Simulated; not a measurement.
Molecular dynamics of AlH4SeO2F (part 1 of 2)

System: AlH4SeO2F.
Method: RKS PBE0/def2-SVP.

It belongs to a series of runs on one base structure; here: dynamics from the highest image of the converged band. Figures and captions count atoms from 1; the log counts them from 0 in places.

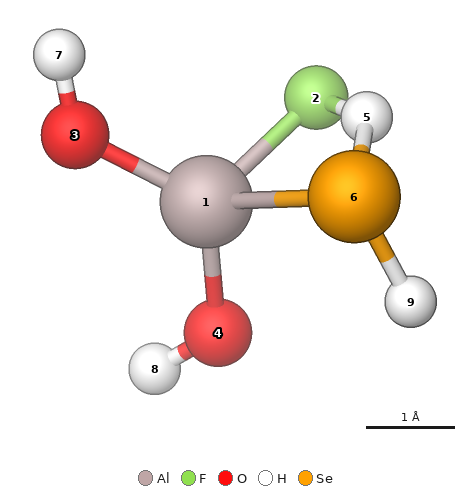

The input geometry (ball-and-stick view, seen at a tilt; atoms are numbered from 1 in the order of the input). Sticks mark near contacts. Bond lengths as drawn: Al–F 1.86 Å, Al–O 1.70 Å, Al–Se 2.49 Å, F–H 1.16 Å, H–O 0.96 Å and H–Se 1.47 to 1.79 Å.

The input:
```yaml
crystal:
  periodic: [false, false, false]
  atoms:
    - { symbol: Al, position_ang: [-0.246607, 0.057021, -0.324641] }
    - { symbol: F, position_ang: [1.26322, -1.016423, -0.450093] }
    - { symbol: O, position_ang: [-0.382312, 1.080505, -1.671132] }
    - { symbol: O, position_ang: [-1.556213, -0.866094, 0.239198] }
    - { symbol: H, position_ang: [1.58364, -0.472006, 0.521187] }
    - { symbol: Se, position_ang: [1.074104, 0.831782, 1.638445] }
    - { symbol: H, position_ang: [0.31135, 1.462371, -2.207423] }
    - { symbol: H, position_ang: [-2.377143, -0.973642, -0.242716] }
    - { symbol: H, position_ang: [0.329963, -0.103518, 2.497177] }
basis:
  gaussian: { orbitals: def2-SVP }
hamiltonian:
  xc: pbe0
md:
  timestep: 0.5
  n_steps: 90
  ensemble: nve
  temperature: 100.0
  initial_velocities: maxwell_boltzmann
  seed: 9227
```

Launched with:
```bash
dft run input.yaml --threads 2 --pin off --max-ram 3072MiB --backend cpu --events-out ev --progress --plain --runs-dir out
```

Log:
```
Engine: dft, aarch64-unknown-linux-gnu
Functional definition: PBE0
  parameter a = 0.25
  parameter kappa = 0.804
  parameter beta = 0.06672455060314922
  exchange = (1 - a)*pbe_x(kappa = kappa, mu = beta*pi^2/3) + a*exact_x
  correlation = pbe_c(beta = beta)
1131 factors; integrals over basis functions are off by at most 3.3e-4 eV
mean field evaluation 1: about -78784.7585 eV, gradient 7.4e1 eV
mean field evaluation 2: about -78768.9305 eV, gradient 1.2e2 eV
mean field evaluation 4: about -78794.1002 eV, gradient 4.1e0 eV
mean field evaluation 8: about -78794.1400 eV, gradient 2.7e-2 eV
mean field -78794.14002782 eV, -2895.6312374362 hartree, gradient 4.0e-5 eV, S^2 0.000000; 0 other end points of the search recorded, 0 dependent functions left out
the calculation of the forces begins
reference -78794.14005589 eV, -2895.6312384676 hartree; 38, 38 occupied and 74, 74 virtual orbitals, 1131 factors
md step     0: t =     0.00 fs  T =   100.0 K  F+E_penalty+E_count = -78794.14002782 eV  E_kin = 0.090482 eV  conserved = -78794.04954582 eV  (25 SCF iters)
these checks for a lower state are left out or cut short: starts, cluster_reference, orbital_swaps, neighbouring_geometries, increment
1131 factors; integrals over basis functions are off by at most 3.3e-4 eV
mean field evaluation 16: about -78794.1219 eV, gradient 7.2e-1 eV
mean field -78794.13821956 eV, -2895.6311709835 hartree, gradient 9.4e-6 eV, S^2 0.000000; 0 other end points of the search recorded, 0 dependent functions left out
the calculation of the forces begins
reference -78794.13824763 eV, -2895.6311720153 hartree; 38, 38 occupied and 74, 74 virtual orbitals, 1131 factors
md step     1: t =     0.50 fs  T =    98.1 K  F+E_penalty+E_count = -78794.13821956 eV  E_kin = 0.088729 eV  conserved = -78794.04949038 eV  (29 SCF iters)
[... from here on the SCF iterations and repeated set-up lines of each step are left out, up to the last step ...]
md step     2: t =     1.00 fs  T =    92.8 K  F+E_penalty+E_count = -78794.13337224 eV  E_kin = 0.084007 eV  conserved = -78794.04936565 eV  (30 SCF iters)
md step     3: t =     1.50 fs  T =    86.4 K  F+E_penalty+E_count = -78794.12741960 eV  E_kin = 0.078185 eV  conserved = -78794.04923456 eV  (30 SCF iters)
md step     4: t =     2.00 fs  T =    81.0 K  F+E_penalty+E_count = -78794.12240402 eV  E_kin = 0.073247 eV  conserved = -78794.04915696 eV  (30 SCF iters)
md step     5: t =     2.50 fs  T =    77.8 K  F+E_penalty+E_count = -78794.11954004 eV  E_kin = 0.070376 eV  conserved = -78794.04916412 eV  (30 SCF iters)
md step     6: t =     3.00 fs  T =    76.8 K  F+E_penalty+E_count = -78794.11871863 eV  E_kin = 0.069470 eV  conserved = -78794.04924892 eV  (30 SCF iters)
md step     7: t =     3.50 fs  T =    76.5 K  F+E_penalty+E_count = -78794.11862220 eV  E_kin = 0.069254 eV  conserved = -78794.04936798 eV  (30 SCF iters)
md step     8: t =     4.00 fs  T =    75.1 K  F+E_penalty+E_count = -78794.11741275 eV  E_kin = 0.067955 eV  conserved = -78794.04945726 eV  (30 SCF iters)
md step     9: t =     4.50 fs  T =    71.0 K  F+E_penalty+E_count = -78794.11373449 eV  E_kin = 0.064274 eV  conserved = -78794.04946052 eV  (30 SCF iters)
md step    10: t =     5.00 fs  T =    64.3 K  F+E_penalty+E_count = -78794.10757036 eV  E_kin = 0.058206 eV  conserved = -78794.04936407 eV  (30 SCF iters)
md step    11: t =     5.50 fs  T =    56.6 K  F+E_penalty+E_count = -78794.10042941 eV  E_kin = 0.051215 eV  conserved = -78794.04921468 eV  (30 SCF iters)
md step    12: t =     6.00 fs  T =    50.3 K  F+E_penalty+E_count = -78794.09461024 eV  E_kin = 0.045510 eV  conserved = -78794.04909976 eV  (24 SCF iters)
md step    13: t =     6.50 fs  T =    47.3 K  F+E_penalty+E_count = -78794.09186984 eV  E_kin = 0.042779 eV  conserved = -78794.04909052 eV  (23 SCF iters)
md step    14: t =     7.00 fs  T =    47.7 K  F+E_penalty+E_count = -78794.09235162 eV  E_kin = 0.043162 eV  conserved = -78794.04918978 eV  (23 SCF iters)
md step    15: t =     7.50 fs  T =    50.0 K  F+E_penalty+E_count = -78794.09454455 eV  E_kin = 0.045215 eV  conserved = -78794.04932941 eV  (30 SCF iters)
md step    16: t =     8.00 fs  T =    51.8 K  F+E_penalty+E_count = -78794.09630619 eV  E_kin = 0.046885 eV  conserved = -78794.04942100 eV  (30 SCF iters)
md step    17: t =     8.50 fs  T =    51.7 K  F+E_penalty+E_count = -78794.09620933 eV  E_kin = 0.046796 eV  conserved = -78794.04941359 eV  (26 SCF iters)
md step    18: t =     9.00 fs  T =    49.8 K  F+E_penalty+E_count = -78794.09434007 eV  E_kin = 0.045023 eV  conserved = -78794.04931734 eV  (30 SCF iters)
md step    19: t =     9.50 fs  T =    47.5 K  F+E_penalty+E_count = -78794.09216611 eV  E_kin = 0.042979 eV  conserved = -78794.04918725 eV  (30 SCF iters)
md step    20: t =    10.00 fs  T =    47.1 K  F+E_penalty+E_count = -78794.09169608 eV  E_kin = 0.042606 eV  conserved = -78794.04909010 eV  (23 SCF iters)
md step    21: t =    10.50 fs  T =    50.1 K  F+E_penalty+E_count = -78794.09444235 eV  E_kin = 0.045369 eV  conserved = -78794.04907297 eV  (25 SCF iters)
md step    22: t =    11.00 fs  T =    56.9 K  F+E_penalty+E_count = -78794.10067338 eV  E_kin = 0.051527 eV  conserved = -78794.04914683 eV  (24 SCF iters)
md step    23: t =    11.50 fs  T =    66.3 K  F+E_penalty+E_count = -78794.10923930 eV  E_kin = 0.059957 eV  conserved = -78794.04928268 eV  (30 SCF iters)
md step    24: t =    12.00 fs  T =    75.8 K  F+E_penalty+E_count = -78794.11803606 eV  E_kin = 0.068616 eV  conserved = -78794.04942052 eV  (30 SCF iters)
md step    25: t =    12.50 fs  T =    83.4 K  F+E_penalty+E_count = -78794.12495006 eV  E_kin = 0.075457 eV  conserved = -78794.04949313 eV  (30 SCF iters)
md step    26: t =    13.00 fs  T =    87.8 K  F+E_penalty+E_count = -78794.12889867 eV  E_kin = 0.079438 eV  conserved = -78794.04946045 eV  (30 SCF iters)
md step    27: t =    13.50 fs  T =    89.6 K  F+E_penalty+E_count = -78794.13042865 eV  E_kin = 0.081089 eV  conserved = -78794.04933939 eV  (31 SCF iters)
md step    28: t =    14.00 fs  T =    90.9 K  F+E_penalty+E_count = -78794.13142971 eV  E_kin = 0.082225 eV  conserved = -78794.04920436 eV  (30 SCF iters)
md step    29: t =    14.50 fs  T =    93.8 K  F+E_penalty+E_count = -78794.13398534 eV  E_kin = 0.084840 eV  conserved = -78794.04914498 eV  (30 SCF iters)
md step    30: t =    15.00 fs  T =    99.3 K  F+E_penalty+E_count = -78794.13902041 eV  E_kin = 0.089818 eV  conserved = -78794.04920248 eV  (30 SCF iters)
md step    31: t =    15.50 fs  T =   106.5 K  F+E_penalty+E_count = -78794.14567941 eV  E_kin = 0.096340 eV  conserved = -78794.04933937 eV  (30 SCF iters)
md step    32: t =    16.00 fs  T =   113.2 K  F+E_penalty+E_count = -78794.15188878 eV  E_kin = 0.102421 eV  conserved = -78794.04946800 eV  (30 SCF iters)
md step    33: t =    16.50 fs  T =   117.3 K  F+E_penalty+E_count = -78794.15568119 eV  E_kin = 0.106169 eV  conserved = -78794.04951224 eV  (30 SCF iters)
md step    34: t =    17.00 fs  T =   118.2 K  F+E_penalty+E_count = -78794.15636321 eV  E_kin = 0.106910 eV  conserved = -78794.04945306 eV  (30 SCF iters)
md step    35: t =    17.50 fs  T =   116.6 K  F+E_penalty+E_count = -78794.15484330 eV  E_kin = 0.105516 eV  conserved = -78794.04932695 eV  (27 SCF iters)
md step    36: t =    18.00 fs  T =   114.8 K  F+E_penalty+E_count = -78794.15308419 eV  E_kin = 0.103886 eV  conserved = -78794.04919862 eV  (29 SCF iters)
md step    37: t =    18.50 fs  T =   114.9 K  F+E_penalty+E_count = -78794.15310076 eV  E_kin = 0.103974 eV  conserved = -78794.04912649 eV  (30 SCF iters)
md step    38: t =    19.00 fs  T =   118.1 K  F+E_penalty+E_count = -78794.15603808 eV  E_kin = 0.106898 eV  conserved = -78794.04913969 eV  (30 SCF iters)
md step    39: t =    19.50 fs  T =   124.3 K  F+E_penalty+E_count = -78794.16171074 eV  E_kin = 0.112483 eV  conserved = -78794.04922770 eV  (30 SCF iters)
md step    40: t =    20.00 fs  T =   132.0 K  F+E_penalty+E_count = -78794.16876719 eV  E_kin = 0.119423 eV  conserved = -78794.04934457 eV  (30 SCF iters)
md step    41: t =    20.50 fs  T =   139.2 K  F+E_penalty+E_count = -78794.17541616 eV  E_kin = 0.125990 eV  conserved = -78794.04942576 eV  (30 SCF iters)
md step    42: t =    21.00 fs  T =   144.8 K  F+E_penalty+E_count = -78794.18043492 eV  E_kin = 0.131017 eV  conserved = -78794.04941801 eV  (30 SCF iters)
md step    43: t =    21.50 fs  T =   148.8 K  F+E_penalty+E_count = -78794.18398201 eV  E_kin = 0.134669 eV  conserved = -78794.04931275 eV  (31 SCF iters)
md step    44: t =    22.00 fs  T =   153.1 K  F+E_penalty+E_count = -78794.18770125 eV  E_kin = 0.138538 eV  conserved = -78794.04916312 eV  (30 SCF iters)
md step    45: t =    22.50 fs  T =   160.1 K  F+E_penalty+E_count = -78794.19389222 eV  E_kin = 0.144833 eV  conserved = -78794.04905970 eV  (30 SCF iters)
md step    46: t =    23.00 fs  T =   171.4 K  F+E_penalty+E_count = -78794.20412993 eV  E_kin = 0.155058 eV  conserved = -78794.04907228 eV  (30 SCF iters)
md step    47: t =    23.50 fs  T =   186.8 K  F+E_penalty+E_count = -78794.21821514 eV  E_kin = 0.169017 eV  conserved = -78794.04919843 eV  (30 SCF iters)
md step    48: t =    24.00 fs  T =   204.3 K  F+E_penalty+E_count = -78794.23421228 eV  E_kin = 0.184847 eV  conserved = -78794.04936481 eV  (29 SCF iters)
md step    49: t =    24.50 fs  T =   221.1 K  F+E_penalty+E_count = -78794.24955531 eV  E_kin = 0.200075 eV  conserved = -78794.04947998 eV  (29 SCF iters)
md step    50: t =    25.00 fs  T =   235.4 K  F+E_penalty+E_count = -78794.26244409 eV  E_kin = 0.212952 eV  conserved = -78794.04949197 eV  (29 SCF iters)
md step    51: t =    25.50 fs  T =   246.7 K  F+E_penalty+E_count = -78794.27265926 eV  E_kin = 0.223249 eV  conserved = -78794.04941059 eV  (29 SCF iters)
md step    52: t =    26.00 fs  T =   256.6 K  F+E_penalty+E_count = -78794.28143883 eV  E_kin = 0.232149 eV  conserved = -78794.04928978 eV  (30 SCF iters)
md step    53: t =    26.50 fs  T =   266.9 K  F+E_penalty+E_count = -78794.29065642 eV  E_kin = 0.241462 eV  conserved = -78794.04919410 eV  (30 SCF iters)
md step    54: t =    27.00 fs  T =   279.2 K  F+E_penalty+E_count = -78794.30181371 eV  E_kin = 0.252644 eV  conserved = -78794.04916927 eV  (26 SCF iters)
md step    55: t =    27.50 fs  T =   294.1 K  F+E_penalty+E_count = -78794.31531320 eV  E_kin = 0.266087 eV  conserved = -78794.04922661 eV  (30 SCF iters)
md step    56: t =    28.00 fs  T =   310.5 K  F+E_penalty+E_count = -78794.33027651 eV  E_kin = 0.280936 eV  conserved = -78794.04934019 eV  (30 SCF iters)
md step    57: t =    28.50 fs  T =   326.6 K  F+E_penalty+E_count = -78794.34495875 eV  E_kin = 0.295504 eV  conserved = -78794.04945520 eV  (30 SCF iters)
md step    58: t =    29.00 fs  T =   340.5 K  F+E_penalty+E_count = -78794.35760472 eV  E_kin = 0.308093 eV  conserved = -78794.04951149 eV  (30 SCF iters)
md step    59: t =    29.50 fs  T =   351.3 K  F+E_penalty+E_count = -78794.36738035 eV  E_kin = 0.317906 eV  conserved = -78794.04947467 eV  (29 SCF iters)
md step    60: t =    30.00 fs  T =   359.8 K  F+E_penalty+E_count = -78794.37488633 eV  E_kin = 0.325523 eV  conserved = -78794.04936355 eV  (29 SCF iters)
md step    61: t =    30.50 fs  T =   367.6 K  F+E_penalty+E_count = -78794.38185129 eV  E_kin = 0.332603 eV  conserved = -78794.04924788 eV  (28 SCF iters)
md step    62: t =    31.00 fs  T =   376.7 K  F+E_penalty+E_count = -78794.39004716 eV  E_kin = 0.340837 eV  conserved = -78794.04921043 eV  (30 SCF iters)
md step    63: t =    31.50 fs  T =   387.7 K  F+E_penalty+E_count = -78794.40004241 eV  E_kin = 0.350755 eV  conserved = -78794.04928694 eV  (30 SCF iters)
md step    64: t =    32.00 fs  T =   399.2 K  F+E_penalty+E_count = -78794.41066605 eV  E_kin = 0.361228 eV  conserved = -78794.04943783 eV  (30 SCF iters)
md step    65: t =    32.50 fs  T =   409.0 K  F+E_penalty+E_count = -78794.41960217 eV  E_kin = 0.370027 eV  conserved = -78794.04957552 eV  (29 SCF iters)
md step    66: t =    33.00 fs  T =   414.5 K  F+E_penalty+E_count = -78794.42471614 eV  E_kin = 0.375093 eV  conserved = -78794.04962314 eV  (29 SCF iters)
md step    67: t =    33.50 fs  T =   415.2 K  F+E_penalty+E_count = -78794.42523678 eV  E_kin = 0.375679 eV  conserved = -78794.04955809 eV  (30 SCF iters)
md step    68: t =    34.00 fs  T =   411.9 K  F+E_penalty+E_count = -78794.42212785 eV  E_kin = 0.372713 eV  conserved = -78794.04941516 eV  (30 SCF iters)
md step    69: t =    34.50 fs  T =   407.1 K  F+E_penalty+E_count = -78794.41757270 eV  E_kin = 0.368312 eV  conserved = -78794.04926096 eV  (30 SCF iters)
md step    70: t =    35.00 fs  T =   403.2 K  F+E_penalty+E_count = -78794.41395543 eV  E_kin = 0.364796 eV  conserved = -78794.04915925 eV  (30 SCF iters)
md step    71: t =    35.50 fs  T =   402.0 K  F+E_penalty+E_count = -78794.41285759 eV  E_kin = 0.363710 eV  conserved = -78794.04914759 eV  (31 SCF iters)
md step    72: t =    36.00 fs  T =   403.7 K  F+E_penalty+E_count = -78794.41446495 eV  E_kin = 0.365240 eV  conserved = -78794.04922528 eV  (27 SCF iters)
md step    73: t =    36.50 fs  T =   407.0 K  F+E_penalty+E_count = -78794.41758298 eV  E_kin = 0.368229 eV  conserved = -78794.04935367 eV  (30 SCF iters)
md step    74: t =    37.00 fs  T =   409.8 K  F+E_penalty+E_count = -78794.42025000 eV  E_kin = 0.370780 eV  conserved = -78794.04946973 eV  (30 SCF iters)
md step    75: t =    37.50 fs  T =   410.3 K  F+E_penalty+E_count = -78794.42072251 eV  E_kin = 0.371210 eV  conserved = -78794.04951248 eV  (30 SCF iters)
md step    76: t =    38.00 fs  T =   407.8 K  F+E_penalty+E_count = -78794.41840970 eV  E_kin = 0.368954 eV  conserved = -78794.04945578 eV  (29 SCF iters)
md step    77: t =    38.50 fs  T =   403.3 K  F+E_penalty+E_count = -78794.41425325 eV  E_kin = 0.364923 eV  conserved = -78794.04932986 eV  (29 SCF iters)
md step    78: t =    39.00 fs  T =   399.0 K  F+E_penalty+E_count = -78794.41024226 eV  E_kin = 0.361032 eV  conserved = -78794.04921036 eV  (29 SCF iters)
md step    79: t =    39.50 fs  T =   396.9 K  F+E_penalty+E_count = -78794.40825422 eV  E_kin = 0.359083 eV  conserved = -78794.04917128 eV  (29 SCF iters)
md step    80: t =    40.00 fs  T =   397.5 K  F+E_penalty+E_count = -78794.40893438 eV  E_kin = 0.359701 eV  conserved = -78794.04923308 eV  (31 SCF iters)
md step    81: t =    40.50 fs  T =   400.1 K  F+E_penalty+E_count = -78794.41138334 eV  E_kin = 0.362034 eV  conserved = -78794.04934895 eV  (30 SCF iters)
md step    82: t =    41.00 fs  T =   402.7 K  F+E_penalty+E_count = -78794.41385709 eV  E_kin = 0.364416 eV  conserved = -78794.04944087 eV  (30 SCF iters)
md step    83: t =    41.50 fs  T =   403.9 K  F+E_penalty+E_count = -78794.41494970 eV  E_kin = 0.365497 eV  conserved = -78794.04945292 eV  (30 SCF iters)
md step    84: t =    42.00 fs  T =   403.5 K  F+E_penalty+E_count = -78794.41445987 eV  E_kin = 0.365078 eV  conserved = -78794.04938142 eV  (30 SCF iters)
```

Timing: the PBE0/def2-SVP dynamics run behind this (9 atoms in its input) needed 4 min (wall time) on 2 threads of Arm Neoverse V2, with a peak memory of 0.27 GiB. The host was shared with other jobs. The program was a development build.
